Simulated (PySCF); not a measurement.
## NMR shielding calculation of C18H11BO2S

System: C18H11BO2S.
Method: GIAO KT3/pcSseg-1 NMR shielding, non-relativistic, gas phase (PySCF 2.14.0).

The geometry comes from this level: GFN2-xTB. Figures and captions count atoms from 1; the log counts them from 0 in places.

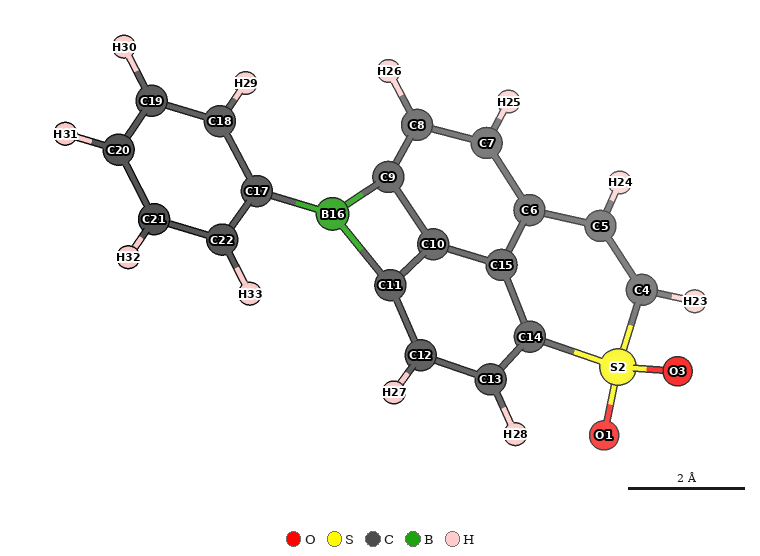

Figure 1. The structure as given in the input (ball-and-stick view, seen at a tilt; atoms are numbered from 1 in the order of the input). Bond lengths as drawn: B–C 1.53 to 1.59 Å, C–C 1.33 to 1.44 Å, C–H 1.08 to 1.09 Å, C–S 1.79 to 1.80 Å and O–S 1.44 Å.

Input file:
```
{"job": {"kind": "nmr", "xc": "KT3", "basis": "pcSseg-1", "pop": false}, "charge": 0, "multiplicity": 1}
O     -4.973936    -2.097595     0.322498
S     -4.466310    -1.111478    -0.596704
O     -4.887448    -1.214135    -1.970394
C     -4.944299     0.510177     0.010386
C     -4.102761     1.462413     0.408472
C     -2.666462     1.310122     0.403384
C     -1.795982     2.313828     0.822962
C     -0.388223     2.213835     0.838233
C      0.188962     1.039747     0.407821
C     -0.722432     0.045172    -0.009866
C      0.141160    -1.006988    -0.381657
C     -0.476922    -2.146950    -0.843636
C     -1.891340    -2.159651    -0.902353
C     -2.681914    -1.096636    -0.523578
C     -2.104615     0.088151    -0.045781
B      1.315566    -0.019512     0.042673
C      2.848077    -0.070238     0.080153
C      3.600779     1.024176     0.529913
C      4.980363     0.977677     0.563915
C      5.646105    -0.165358     0.148516
C      4.925340    -1.261110    -0.300980
C      3.545714    -1.213946    -0.334515
H     -6.014082     0.630718     0.017222
H     -4.490920     2.412554     0.760340
H     -2.236080     3.241859     1.163299
H      0.189220     3.058983     1.186052
H      0.065196    -3.026084    -1.161062
H     -2.394234    -3.045404    -1.262104
H      3.082502     1.914809     0.853501
H      5.542917     1.830591     0.913895
H      6.725315    -0.202023     0.175414
H      5.445529    -2.150616    -0.624242
H      2.985051    -2.067995    -0.684628
```

The first line tells a small driver script what to run in PySCF; the rest is the geometry in Å.

Machine: 1 CPU thread, shared host.

Launch command:
```bash
OMP_NUM_THREADS=1 python <driver script> task.json out
```

Output:
```
start: PBE on a coarse grid of 29597 points
cycle   1  E = -1263.9613974196  dE =  4.525e+00  |g| = 1.436e+00  |ddm| = 7.026e+00
cycle   2  E = -1261.0009952819  dE =  2.960e+00  |g| = 3.911e+00  |ddm| = 5.810e+00
cycle   3  E = -1264.1978151657  dE = -3.197e+00  |g| = 7.888e-01  |ddm| = 5.140e+00
cycle   4  E = -1264.3570545120  dE = -1.592e-01  |g| = 3.004e-01  |ddm| = 1.649e+00
cycle   5  E = -1264.3630269932  dE = -5.972e-03  |g| = 2.551e-01  |ddm| = 6.184e-01
cycle   6  E = -1264.3800857534  dE = -1.706e-02  |g| = 5.643e-02  |ddm| = 3.058e-01
cycle   7  E = -1264.3807469905  dE = -6.612e-04  |g| = 3.394e-02  |ddm| = 1.049e-01
cycle   8  E = -1264.3810693029  dE = -3.223e-04  |g| = 1.006e-02  |ddm| = 4.840e-02
cycle   9  E = -1264.3810924347  dE = -2.313e-05  |g| = 3.919e-03  |ddm| = 1.687e-02
final grid: 275363 points
cycle  10  E = -1282.6121082940  dE = -4.990e-02  |g| = 1.975e-01  |ddm| = 1.342e+00
cycle  11  E = -1282.5847725619  dE =  2.734e-02  |g| = 3.926e-01  |ddm| = 6.621e-01
cycle  12  E = -1282.6161913080  dE = -3.142e-02  |g| = 8.631e-02  |ddm| = 5.625e-01
cycle  13  E = -1282.6175400233  dE = -1.349e-03  |g| = 2.830e-02  |ddm| = 1.271e-01
cycle  14  E = -1282.6177489453  dE = -2.089e-04  |g| = 9.489e-03  |ddm| = 4.909e-02
cycle  15  E = -1282.6177732767  dE = -2.433e-05  |g| = 2.462e-03  |ddm| = 1.342e-02
cycle  16  E = -1282.6177738309  dE = -5.542e-07  |g| = 2.112e-03  |ddm| = 5.214e-03
cycle  17  E = -1282.6177748260  dE = -9.951e-07  |g| = 4.017e-04  |ddm| = 3.002e-03
cycle  18  E = -1282.6177748393  dE = -1.330e-08  |g| = 1.772e-04  |ddm| = 7.340e-04
cycle  19  E = -1282.6177746612  dE =  1.781e-07  |g| = 7.126e-05  |ddm| = 3.249e-04
converged SCF energy = -1282.6177746612

GIAO shielding tensors (ppm)
atom      isotropic    diamagn.    paramagn.     s11        s22        s33       span
  0 O       34.304     396.515    -362.211   -108.709     69.597    142.023    250.733
  1 S      261.071    1051.293    -790.222     86.596    224.622    471.994    385.398
  2 O       34.302     396.511    -362.209   -108.675     69.611    141.969    250.644
  3 C       51.565     269.435    -217.870    -28.430     71.434    111.691    140.121
  4 C       60.741     240.154    -179.413    -22.676     64.869    140.031    162.706
  5 C       66.705     254.899    -188.194     -1.799     20.358    181.557    183.356
  6 C       60.119     253.766    -193.647    -28.120     48.801    159.677    187.797
  7 C       66.221     260.936    -194.715    -15.681     46.925    167.418    183.100
  8 C       42.773     254.944    -212.171    -43.065     -9.883    181.266    224.330
  9 C       22.851     270.460    -247.610    -53.007    -50.819    172.378    225.385
 10 C       40.592     255.662    -215.070    -44.904    -14.147    180.827    225.731
 11 C       65.226     261.911    -196.685    -15.124     42.128    168.673    183.797
 12 C       66.528     255.739    -189.211    -22.815     41.088    181.311    204.126
 13 C       53.574     278.070    -224.495      2.517     17.755    140.452    137.935
 14 C       75.262     250.112    -174.849     12.129     23.323    190.335    178.206
 15 B       49.831     199.541    -149.710     20.175     48.993     80.324     60.150
 16 C       55.085     258.223    -203.138    -23.041      1.126    187.169    210.211
 17 C       50.955     250.261    -199.306    -50.262     36.364    166.763    217.025
 18 C       62.492     249.910    -187.418    -38.011     53.058    172.429    210.440
 19 C       55.880     250.726    -194.846    -45.760     41.177    172.224    217.984
 20 C       62.406     249.914    -187.508    -38.143     52.878    172.482    210.625
 21 C       50.789     250.451    -199.662    -50.409     36.029    166.747    217.156
 22 H       24.953      24.729       0.224     23.197     24.430     27.232      4.035
 23 H       24.634      29.992      -5.358     20.750     25.617     27.534      6.783
 24 H       24.081      34.012      -9.931     19.312     24.548     28.382      9.070
 25 H       23.813      34.688     -10.876     18.516     25.606     27.316      8.800
 26 H       23.644      35.571     -11.927     18.309     25.264     27.358      9.049
 27 H       23.494      33.584     -10.090     18.361     23.501     28.620     10.259
 28 H       23.341      35.454     -12.113     18.487     23.161     28.374      9.886
 29 H       24.101      28.489      -4.388     20.433     24.698     27.171      6.738
 30 H       24.018      25.429      -1.410     20.733     24.519     26.801      6.068
 31 H       24.088      28.600      -4.512     20.413     24.654     27.198      6.785
 32 H       23.317      35.663     -12.347     18.448     23.164     28.338      9.890
```

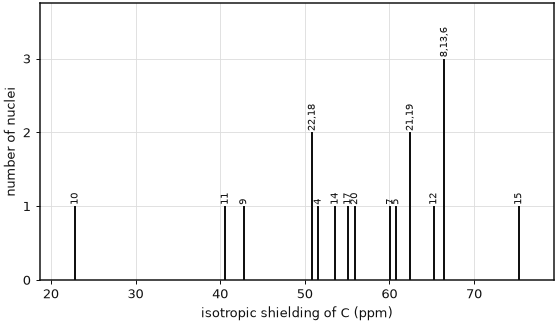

Figure 2. Isotropic shieldings of the carbon nuclei in this fixed geometry, labelled by atom number; shielding grows to the right, so chemical shift grows to the left. The least shielded is C10 (22.9 ppm), the most shielded C15 (75.3 ppm).

Results in brief:

```tsv
quantity	value
outcome	converged
total energy	−1282.617775 hartree
HOMO	−5.78 eV
LUMO	−3.32 eV
dipole moment	6.45 D
isotropic shielding, O	34.3 ppm
isotropic shielding, S	261.1 ppm
isotropic shielding, C	22.9 to 75.3 ppm
isotropic shielding, B	49.8 ppm
isotropic shielding, H	23.3 to 25.0 ppm
wall time	47 s
peak memory	0.65 GiB
```

Hardware used: one thread of Arm Neoverse V1. The machine was shared with other jobs.
